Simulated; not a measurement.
# BHO2: single-point calculation

System: BHO2, SMILES O=BO.
Method: B2GP-PLYP/LANL2DZ, RKS.

The geometry comes from this level: PBE0-D4/def2-TZVP.

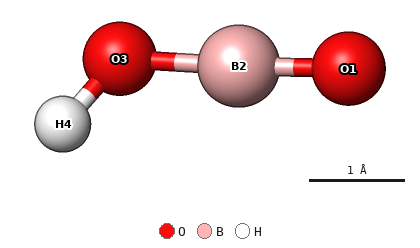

Fig. 1: The structure (ball-and-stick view, seen at a tilt; atoms are numbered from 1 in the order of the input). Bond lengths as drawn: B–O 1.21 to 1.32 Å and H–O 0.96 Å.

Input file
```yaml
basis:
  gaussian: {orbitals: LANL2DZ.json}
crystal:
  periodic: [false, false, false]
  atoms:
    - {symbol: O, position_ang: [-1.555100, 0.523500, 0.428500]}
    - {symbol: B, position_ang: [-0.423900, 0.132000, 0.248600]}
    - {symbol: O, position_ang: [0.816700, -0.302000, 0.108600]}
    - {symbol: H, position_ang: [1.162300, -0.353500, -0.785700]}
hamiltonian: {xc: {name: B2GP-PLYP}}
output: {orbitals: {seedname: orbitals}}
```

Command:
```bash
dft run molecule.yaml --threads 1 --pin off --max-ram 2610MiB --events-out events.jsonl --progress --plain --runs-dir runs
```

The program's output
```
Functional definition: B2GP-PLYP
  name "B2GP-PLYP"
  parameter a = 0.65
  parameter c = 0.36
  exchange = (1 - a)*b88_x + a*exact_x
  correlation = (1 - c)*lyp_c + c*(mp2_os + mp2_ss)
411 factors; integrals over basis functions are off by at most 5.0e-4 eV
mean field evaluation 1: about -4772.1057 eV, gradient 5.2e1 eV
mean field evaluation 2: about -4772.1025 eV, gradient 5.2e1 eV
mean field evaluation 4: about -4777.5047 eV, gradient 8.1e0 eV
mean field evaluation 8: about -4777.6370 eV, gradient 3.0e-1 eV
mean field evaluation 16: about -4777.6375 eV, gradient 4.3e-5 eV
mean field -4777.63746247 eV, -175.5749383469 hartree, gradient 4.9e-6 eV, S^2 0.000000; 0 other end points of the search recorded, 0 dependent functions left out
3 core orbitals not correlated: weight in the atoms' cores, before any rotation towards them, 1.000 or more for the frozen orbitals, at most 0.000 for the correlated occupied ones
reference -4777.63755330 eV, -175.5749416846 hartree; 8, 8 occupied and 18, 18 virtual orbitals, 411 factors
second order -9.66427244 eV of doubles, -0.00000000 eV of singles
Total energy: -4781.11669138 eV, -175.7027976508 hartree
```

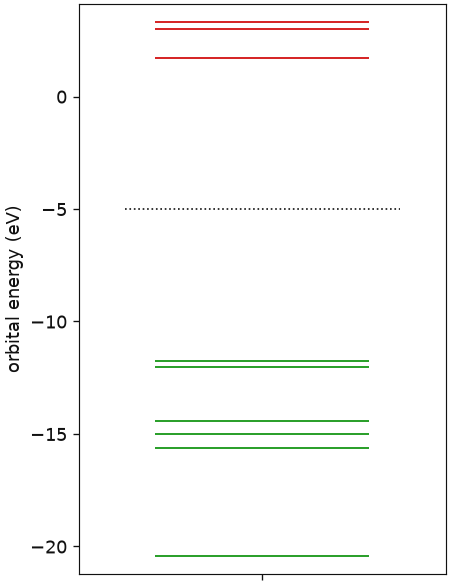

Fig. 2: Orbital energies near the frontier; the dotted line parts filled from empty levels, and levels within 0.02 eV of each other stand side by side. Highest filled −11.75 eV, lowest empty 1.72 eV, 13.47 eV apart.

Results in brief

```json
{"quantity": "outcome", "value": "converged"}
{"quantity": "total energy", "value": "−175.702798 hartree"}
{"quantity": "SCF energy", "value": "−175.574942 hartree"}
{"quantity": "basis functions", "value": "29"}
{"quantity": "SCF solution under orbital rotations", "value": "stable"}
{"quantity": "HOMO", "value": "−11.75 eV"}
{"quantity": "LUMO", "value": "1.72 eV"}
{"quantity": "hardware", "value": "1 thread of Intel Xeon @ 2.90GHz (Ice Lake), 192 GiB of memory available, shared host"}
{"quantity": "wall time", "value": "0.75 s"}
{"quantity": "peak memory", "value": "0.086 GiB"}
```
